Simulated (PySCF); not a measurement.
# CISD/STO-6G run of BH3F− (SMILES [H][B-]([H])([H])F)

What is the vertical singlet–triplet gap of BH3F− at CISD/STO-6G? 

The calculation is run with PySCF 2.14.0.

8 further runs of the same task are left out: 8 set aside as unsound or not needed.

**1. The structure to begin with**

BH3F−: 5 atoms, total charge -1, spin state singlet. As SMILES, `[H][B-]([H])([H])F`. The coordinates come from a GFN2-xTB relaxation.

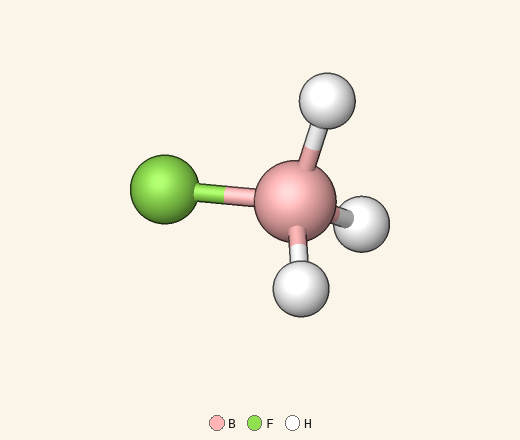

Viewed from a chosen angle; boron pink, fluorine green, hydrogen white.

**2. The energy at CISD/STO-6G**

Contents of input.xyz:

```xyz
5

B     -0.000350     0.000360    -0.057130
F      0.012500    -0.020940     1.389230
H      1.160070     0.011720    -0.454270
H     -0.590550     1.012650    -0.424140
H     -0.581670    -1.003790    -0.453700
```

Contents of run.py:

```python
# [BFH3]-
from pyscf import gto, ci

mol = gto.Mole()
mol.atom = 'input.xyz'
mol.max_memory = 1860
mol.basis = 'sto-6g'
mol.verbose = 4
mol.charge = -1
mol.build()

myscf = mol.RHF()
myscf.conv_tol = 1e-10
myscf.kernel()
if not myscf.converged:
    myscf = myscf.newton().run(myscf.mo_coeff, myscf.mo_occ)

cisd = ci.CISD(myscf, frozen=2)
cisd.kernel()
etot = cisd.e_tot
print('E(%s) = %.9f' % ('CISD', etot))
```

Run with:

```
$ OMP_NUM_THREADS=1 python run.py
```

What it wrote:

```text
PySCF version 2.14.0

[INPUT] num. atoms = 5
[INPUT] num. electrons = 18
[INPUT] charge = -1
[INPUT] spin (= nelec alpha-beta = 2S) = 0
[INPUT] symmetry False subgroup None
[INPUT] Mole.unit = angstrom
[INPUT] Symbol           X                Y                Z      unit          X                Y                Z       unit  Magmom
[INPUT]  1 B     -0.000350000000   0.000360000000  -0.057130000000 AA   -0.000661404144   0.000680301405  -0.107960053496 Bohr   0.0
[INPUT]  2 F      0.012500000000  -0.020940000000   1.389230000000 AA    0.023621576557  -0.039570865048   2.625264224030 Bohr   0.0
[INPUT]  3 H      1.160070000000   0.011720000000  -0.454270000000 AA    2.192214585324   0.022147590180  -0.858445886606 Bohr   0.0
[INPUT]  4 H     -0.590550000000   1.012650000000  -0.424140000000 AA   -1.115977762862   1.913631160041  -0.801508438473 Bohr   0.0
[INPUT]  5 H     -0.581670000000  -1.003790000000  -0.453700000000 AA   -1.099196994876  -1.896888186577  -0.857368742715 Bohr   0.0

nuclear repulsion = 30.2969866489304
number of shells = 9
number of NR pGTOs = 78
number of NR cGTOs = 13
basis = sto-6g
ecp = {}

******** <class 'pyscf.scf.hf.RHF'> ********
method = RHF
initial guess = minao
damping factor = 0
level_shift factor = 0
DIIS = <class 'pyscf.scf.diis.CDIIS'>
diis_start_cycle = 1
diis_space = 8
diis_damp = 0
SCF conv_tol = 1e-10
SCF conv_tol_grad = None
SCF max_cycles = 50
direct_scf = True
direct_scf_tol = 1e-13
Set gradient conv threshold to 1e-05
Initial guess from minao.
init E= -125.034690124215
  HOMO = -0.304224365110168  LUMO = 0.43325284457597  gap/eV = 20.06778
cycle= 1 E= -125.186755374477  delta_E= -0.152  |g|= 0.318  |ddm|= 2.13
  HOMO = 0.0396316693513132  LUMO = 0.972992971281858  gap/eV = 25.39805
cycle= 2 E= -125.234174413762  delta_E= -0.0474  |g|= 0.0585  |ddm|= 0.536
  HOMO = -0.0371769064963677  LUMO = 0.969532972134629  gap/eV = 27.39397
cycle= 3 E= -125.235871870797  delta_E= -0.0017  |g|= 0.0141  |ddm|= 0.101
  HOMO = -0.0387032336749027  LUMO = 0.965977827646496  gap/eV = 27.33876
cycle= 4 E= -125.235996548986  delta_E= -0.000125  |g|= 0.00232  |ddm|= 0.0326
  HOMO = -0.0385091021174809  LUMO = 0.967295762219611  gap/eV = 27.36934
cycle= 5 E= -125.235999835426  delta_E= -3.29e-06  |g|= 0.000373  |ddm|= 0.00568
  HOMO = -0.0386758794053729  LUMO = 0.967169469203872  gap/eV = 27.37045
cycle= 6 E= -125.235999912961  delta_E= -7.75e-08  |g|= 1e-05  |ddm|= 0.00086
  HOMO = -0.0386782571284827  LUMO = 0.967161726110285  gap/eV = 27.37030
cycle= 7 E= -125.235999912999  delta_E= -3.83e-11  |g|= 1e-06  |ddm|= 1.79e-05
  HOMO = -0.0386784041658035  LUMO = 0.967161990032766  gap/eV = 27.37031
Extra cycle  E= -125.235999913  delta_E= -3.13e-13  |g|= 2.09e-07  |ddm|= 1.29e-06
converged SCF energy = -125.235999913

******** <class 'pyscf.ci.cisd.RCISD'> ********
CISD nocc = 7, nmo = 11
frozen orbitals 2
max_cycle = 50
direct = 0
conv_tol = 1e-09
max_cycle = 50
max_space = 12
lindep = 0
nroots = 1
Init t2, MP2 energy = -0.0543605509965937
RCISD converged
E(RCISD) = -125.3091030538418  E_corr = -0.07310314084200843
E(CISD) = -125.309103054
```

Wall time 1.1 s (1 thread of Arm Neoverse N1, shared host); peak memory 0.12 GiB.

**3. The triplet, same level**

Contents of run.py:

```python
from pyscf import gto, ci

mol = gto.M(
    atom='''
B     -0.000661     0.000680    -0.107960
F      0.023622    -0.039571     2.625264
H      2.192215     0.022148    -0.858446
H     -1.115978     1.913631    -0.801508
H     -1.099197    -1.896888    -0.857369
''',
    verbose=3,
    charge=-1,
    basis='sto-6g',
    max_memory=1860,
    unit='bohr',
    spin=2,
)

myscf = mol.UHF()
myscf.conv_tol = 1e-10
myscf.kernel()
if not myscf.converged:
    myscf = myscf.newton().run(myscf.mo_coeff, myscf.mo_occ)

cisd = ci.CISD(myscf, frozen=2)
cisd.kernel()
energy = cisd.e_tot
print('E = %.10f Eh' % energy)
```

Run with:

```
$ OMP_NUM_THREADS=1 python run.py
```

What it wrote:

```text
WARN: HOMO 0.433252973216746 >= LUMO -0.304224288468709

WARN: HOMO 0.611189819338625 >= LUMO 0.384520420502643

WARN: HOMO 0.517401291325021 >= LUMO 0.397263733121475

WARN: HOMO 0.481652448395936 >= LUMO 0.456928144556997

converged SCF energy = -124.762164836012  <S^2> = 2.0060306  2S+1 = 3.0040177
E(UCISD) = -124.8185929164821  E_corr = -0.05642808046983365
E = -124.8185929165 Eh
```

Wall time 1.4 s (1 thread of Arm Neoverse N1, shared host); peak memory 0.12 GiB.

**4. Results**

Level: CISD/STO-6G, 2 core orbitals frozen.

```
                                                           quantity          value
                                              singlet: total energy  -125.30910 Eh
                       singlet: HOMO energy (Hartree–Fock orbitals)       -1.05 eV
                       singlet: LUMO energy (Hartree–Fock orbitals)       26.32 eV
     singlet: HOMO–LUMO gap (to an unbound level, set by the basis)       27.37 eV
               singlet: correlation energy (2 core orbitals frozen)      -73.1 mEh
                                              triplet: total energy  -124.81859 Eh
triplet: HOMO energy (Hartree–Fock orbitals) (highest over α and β)       12.16 eV
 triplet: LUMO energy (Hartree–Fock orbitals) (lowest over α and β)       14.34 eV
               triplet: correlation energy (2 core orbitals frozen)      -56.4 mEh
                         triplet: ⟨S²⟩ of the reference determinant          2.006
                   vertical energy of the triplet above the singlet      13.347 eV
```

What this shows: At this shape the triplet lies 13.35 eV (308 kcal/mol) above the singlet. For an anion a state so high probably lies above electron detachment. In a minimal basis such a difference can be off by several eV, whatever the method. The HOMO (triplet) lies at positive energy, 12.16 eV: the electron is unbound at this level or held by a compact basis; values depend on the basis.
